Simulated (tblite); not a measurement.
**SiN2H4F (SMILES N[Si](N)F): GFN1-xTB**

Aim: the electronic atomisation energy of SiN2H4F at GFN1-xTB, from 5 runs. 

The calculation is run with tblite 0.8.0.

20 further runs of the same task are left out: 20 set aside as unsound or not needed.

## Step 1: The molecule

SiN2H4F has 8 atoms, charge 0, and is taken as a doublet. As SMILES, `N[Si](N)F`. The shape is that of a PBE0-D4/def2-TZVP optimisation. This is one conformer, not always the lowest.

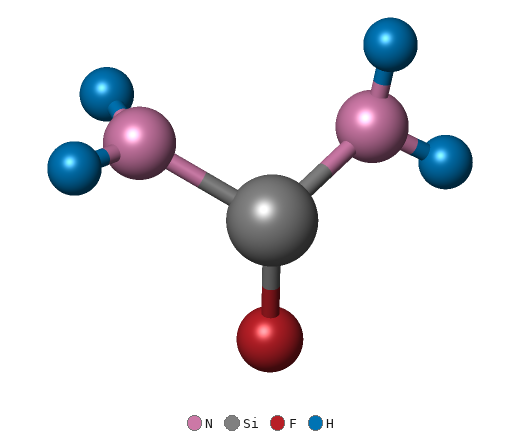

The structure, seen from a chosen angle (nitrogen pink, silicon grey, fluorine red, hydrogen blue).

## Step 2: Energy and gradient at GFN1-xTB

start.xyz

```xyz
8

N     -0.814900     1.031500    -0.359900
Si     0.517200    -0.020700    -0.581300
N      0.780300    -0.793300     0.910700
F      0.045300    -0.971200    -1.794000
H     -1.331700     1.348900    -1.165000
H     -0.763800     1.744700     0.350200
H      1.648600    -1.254800     1.120500
H      0.011100    -1.142300     1.463200
```

run.py

```python
"""GFN1-xTB energy and gradient with ASE"""
import json
import numpy as np
from ase.io import read
from tblite.ase import TBLite
from ase.units import kJ, mol as mol_
from ase.units import Debye

atoms = read("start.xyz")
start = atoms.get_positions()

atoms.calc = TBLite(
    method="GFN1-xTB",
    charge=0,
    multiplicity=2,
    accuracy=0.1,
    spin_polarization=1.0,
)
print(f"E: {atoms.get_potential_energy() / (kJ / mol_):.6f} kJ/mol")
print(f"Dipole: {np.linalg.norm(atoms.get_dipole_moment()) / Debye:.4f} D")
for a, q in zip(atoms, atoms.get_charges()):
    print(f"{a.symbol}{a.index + 1} {q:+.4f}")
print("Forces (eV/angstrom):")
for a, F in zip(atoms, atoms.get_forces()):
    print(f"{a.symbol:<2} {F[0]:11.6f} {F[1]:11.6f} {F[2]:11.6f}")
json.dump(dict(energy=atoms.get_potential_energy(), forces=atoms.get_forces().tolist(), dipole=atoms.get_dipole_moment().tolist(), charges=atoms.get_charges().tolist(),
               symbols=atoms.get_chemical_symbols(), start=start.tolist(), final=atoms.positions.tolist()), open("results.json", "w"))
```

Command:

```
$ python run.py
```

What it wrote:

```text
------------------------------------------------------------
  cycle        total energy    energy error   density error
------------------------------------------------------------
      1     -15.53141360807  -1.5650820E+01   4.6343996E-01
      2     -15.62732046955  -9.5906861E-02   2.2856627E-01
      3     -15.63130354454  -3.9830750E-03   7.4378939E-02
      4     -15.63341178958  -2.1082450E-03   2.4414719E-02
      5     -15.63399917252  -5.8738295E-04   1.0364176E-02
      6     -15.63444206264  -4.4289011E-04   2.5898054E-03
      7     -15.63445682701  -1.4764372E-05   1.0310876E-03
      8     -15.63446095727  -4.1302577E-06   1.5051157E-04
      9     -15.63446102038  -6.3116161E-08   2.4303619E-05
     10     -15.63446101872   1.6581314E-09   2.1279566E-05
     11     -15.63446102073  -2.0073454E-09   2.7174062E-06
     12     -15.63446102076  -2.8132163E-11   5.6767182E-07
------------------------------------------------------------

 total:                                   0.006 sec
E: -41048.271762 kJ/mol
Dipole: 2.2158 D
N1 -0.4616
Si2 +0.4058
N3 -0.4818
F4 -0.2623
H5 +0.2028
H6 +0.1943
H7 +0.1937
H8 +0.2092
Forces (eV/angstrom):
N    -0.259979    0.286366    0.067523
Si    0.787926    0.188544   -0.797739
N    -0.086828   -0.390842    0.396071
F    -0.178220   -0.135544   -0.101145
H    -0.088062    0.091050    0.173447
H    -0.246058    0.035597   -0.102895
H    -0.131375   -0.037213    0.215777
H     0.202596   -0.037958    0.148962
```

Run time: 0.89 s. Hardware: 1 thread of Intel Xeon at 2.70GHz, shared host; peak memory 0.091 GiB.

## Step 3: The F atom: the energy at GFN1-xTB

geom.xyz

```xyz
1

F      0.000000     0.000000     0.000000
```

script.py

```python
import json
import numpy as np
from tblite.interface import Calculator
from tblite.interface import symbols_to_numbers

symbols = list(map(str, np.loadtxt("geom.xyz", skiprows=2, usecols=0, dtype=str, ndmin=1)))
numbers = np.array(symbols_to_numbers(symbols))
positions = np.loadtxt("geom.xyz", skiprows=2, usecols=(1, 2, 3), ndmin=2) / 0.5291772

xtb = Calculator("GFN1-xTB", numbers, positions, charge=0, uhf=1)
xtb.set("verbosity", 0)
xtb.set("accuracy", 0.1)
xtb.add("spin-polarization", 1.0)
result = xtb.singlepoint()

print(f"total energy: {result.get('energy') * 627.5095:.8f} kcal/mol")
eps = np.atleast_2d(result.get("orbital-energies")) * 27.211386
occ = np.atleast_2d(result.get("orbital-occupations"))
filled = occ.sum(axis=0) if eps.shape[0] == 1 else occ[0]
homo = np.nonzero(filled > 0.5)[0].max()
print("  MO   occupation   energy/eV")
for i in range(max(0, homo - 4), min(eps.shape[1], homo + 5)):
    print(f"{i + 1:4d} {filled[i]:10.4f} {eps[0, i]:12.4f}")
mu = result.get("dipole") * 2.541746
print(f"|mu|: {np.linalg.norm(mu):.4f} D, components " + " ".join(f"{c:.4f}" for c in mu))
q = result.get("charges")
print("Charges:", " ".join(f"{s}{i + 1}={c:+.4f}" for i, (s, c) in enumerate(zip(symbols, q))))
out = {k: np.asarray(result.get(k)).tolist() for k in ("energy", "gradient", "charges", "dipole", "orbital-energies", "orbital-occupations")}
out.update(symbols=symbols, positions=(positions * 0.529177210903).tolist())
json.dump(out, open("results.json", "w"))
```

Run the same way, it converges to -5.01191 Eh (log not shown).

## Step 4: The H atom: a single-point energy at GFN1-xTB

job.py

```python
import json
import numpy as np
from tblite.interface import Calculator

symbols = ["H"]
numbers = np.array([1])
positions = np.array([  # bohr
    [0.000000, 0.000000, 0.000000],
])

calculator = Calculator("GFN1-xTB", numbers, positions, charge=0, uhf=1)
calculator.set("verbosity", 0)
calculator.set("accuracy", 0.1)
calculator.add("spin-polarization", 1.0)
wfn = calculator.singlepoint()

print(f"E(total): {wfn.get('energy') * 27.211386:.8f} eV")
eps = np.atleast_2d(wfn.get("orbital-energies")) * 27.211386
occ = np.atleast_2d(wfn.get("orbital-occupations"))
filled = occ.sum(axis=0) if eps.shape[0] == 1 else occ[0]
homo = np.nonzero(filled > 0.5)[0].max()
print(f"HOMO {eps[0, homo]:.4f} eV")
if homo + 1 < eps.shape[1]:
    print(f"LUMO {eps[0, homo + 1]:.4f} eV, gap {eps[0, homo + 1] - eps[0, homo]:.4f} eV")
mu = wfn.get("dipole") * 2.541746
print(f"|mu|: {np.linalg.norm(mu):.4f} D, components " + " ".join(f"{c:.4f}" for c in mu))
q = wfn.get("charges")
print("Charges:", " ".join(f"{s}{i + 1}={c:+.4f}" for i, (s, c) in enumerate(zip(symbols, q))))
out = {k: np.asarray(wfn.get(k)).tolist() for k in ("energy", "gradient", "charges", "dipole", "orbital-energies", "orbital-occupations")}
out.update(symbols=symbols, positions=(positions * 0.529177210903).tolist())
json.dump(out, open("results.json", "w"))
```

Run the same way, it converges to -0.43724 Eh (log not shown).

## Step 5: The N atom: a single-point energy at GFN1-xTB

start.xyz

```xyz
1
start geometry
N      0.000000     0.000000     0.000000
```

calc.py

```python
# GFN1-xTB single point
import json
import numpy as np
from tblite.interface import Calculator
from tblite.interface import symbols_to_numbers

symbols = list(map(str, np.loadtxt("start.xyz", skiprows=2, usecols=0, dtype=str, ndmin=1)))
numbers = np.array(symbols_to_numbers(symbols))
positions = np.loadtxt("start.xyz", skiprows=2, usecols=(1, 2, 3), ndmin=2) / 0.529177210903

calc = Calculator("GFN1-xTB", numbers, positions, charge=0, uhf=3)
calc.set("accuracy", 0.1)
calc.add("spin-polarization", 1.0)
wfn = calc.singlepoint()

print(f"E(total): {wfn.get('energy'):.8f} Eh")
eps = np.atleast_2d(wfn.get("orbital-energies")) * 27.211386
occ = np.atleast_2d(wfn.get("orbital-occupations"))
filled = occ.sum(axis=0) if eps.shape[0] == 1 else occ[0]
homo = np.nonzero(filled > 0.5)[0].max()
print("  MO   occupation   energy/eV")
for i in range(max(0, homo - 4), min(eps.shape[1], homo + 5)):
    print(f"{i + 1:4d} {filled[i]:10.4f} {eps[0, i]:12.4f}")
mu = wfn.get("dipole") * 2.541746
print(f"dipole: {np.linalg.norm(mu):.4f} D, components " + " ".join(f"{c:.4f}" for c in mu))
q = wfn.get("charges")
print("Charges:", " ".join(f"{s}{i + 1}={c:+.4f}" for i, (s, c) in enumerate(zip(symbols, q))))
out = {k: np.asarray(wfn.get(k)).tolist() for k in ("energy", "gradient", "charges", "dipole", "orbital-energies", "orbital-occupations")}
out.update(symbols=symbols, positions=(positions * 0.529177210903).tolist())
json.dump(out, open("results.json", "w"))
```

Run the same way, it converges to -3.00978 Eh (log not shown).

## Step 6: The Si atom: the energy at GFN1-xTB

input.xyz

```xyz
1

Si     0.000000     0.000000     0.000000
```

job.py

```python
"""GFN1-xTB single point"""
import json
import numpy as np
from tblite.interface import Calculator
from tblite.interface import symbols_to_numbers

symbols = list(map(str, np.loadtxt("input.xyz", skiprows=2, usecols=0, dtype=str, ndmin=1)))
numbers = np.array(symbols_to_numbers(symbols))
positions = np.loadtxt("input.xyz", skiprows=2, usecols=(1, 2, 3), ndmin=2) / 0.5291772

calc = Calculator("GFN1-xTB", numbers, positions, charge=0, uhf=2)
calc.set("accuracy", 0.1)
calc.add("spin-polarization", 1.0)
result = calc.singlepoint()

print(f"Energy: {result.get('energy') * 2625.4996:.8f} kJ/mol")
eps = np.atleast_2d(result.get("orbital-energies")) * 27.211386
occ = np.atleast_2d(result.get("orbital-occupations"))
filled = occ.sum(axis=0) if eps.shape[0] == 1 else occ[0]
homo = np.nonzero(filled > 0.5)[0].max()
print("  MO   occupation   energy/eV")
for i in range(max(0, homo - 4), min(eps.shape[1], homo + 5)):
    print(f"{i + 1:4d} {filled[i]:10.4f} {eps[0, i]:12.4f}")
mu = result.get("dipole") * 2.541746
print(f"dipole: {np.linalg.norm(mu):.4f} D, components " + " ".join(f"{c:.4f}" for c in mu))
q = result.get("charges")
print("Charges:", " ".join(f"{s}{i + 1}={c:+.4f}" for i, (s, c) in enumerate(zip(symbols, q))))
out = {k: np.asarray(result.get(k)).tolist() for k in ("energy", "gradient", "charges", "dipole", "orbital-energies", "orbital-occupations")}
out.update(symbols=symbols, positions=(positions * 0.529177210903).tolist())
json.dump(out, open("results.json", "w"))
```

Run the same way, it converges to -1.65220 Eh (log not shown).

## Step 7: What came out

Level: GFN1-xTB.

| quantity | value |
| --- | --- |
| molecule: total energy | -15.63446 Eh |
| molecule: dipole moment | 2.22 D |
| molecule: largest force on an atom | 1.137 eV/Å |
| F atom: total energy | -5.01191 Eh |
| F atom: dipole moment | 0.00 D |
| F atom: HOMO energy (as the program lists it) | -18.09 eV |
| F atom: largest force on an atom | 0.000 eV/Å |
| H atom: total energy | -0.43724 Eh |
| H atom: dipole moment | 0.00 D |
| H atom: HOMO energy (as the program lists it) | -12.87 eV |
| H atom: largest force on an atom | 0.000 eV/Å |
| N atom: total energy | -3.00978 Eh |
| N atom: dipole moment | 0.00 D |
| N atom: HOMO energy (as the program lists it) | -14.97 eV |
| N atom: largest force on an atom | 0.000 eV/Å |
| Si atom: total energy | -1.65220 Eh |
| Si atom: dipole moment | 0.00 D |
| Si atom: HOMO energy (as the program lists it) | -8.34 eV |
| Si atom: LUMO energy (as the program lists it) | -3.14 eV |
| Si atom: largest force on an atom | 0.000 eV/Å |
| electronic atomisation energy | 32.703 eV |

What this shows: Taking the molecule apart into free atoms costs 32.70 eV (3155 kJ/mol), before zero-point energy and without spin-orbit coupling. The largest force (molecule) is 1.14 eV/Å: the shape isn't a stationary point for this species at this level. Tight-binding and semi-empirical models aren't fitted to free atoms, so this value can be far from the true one.
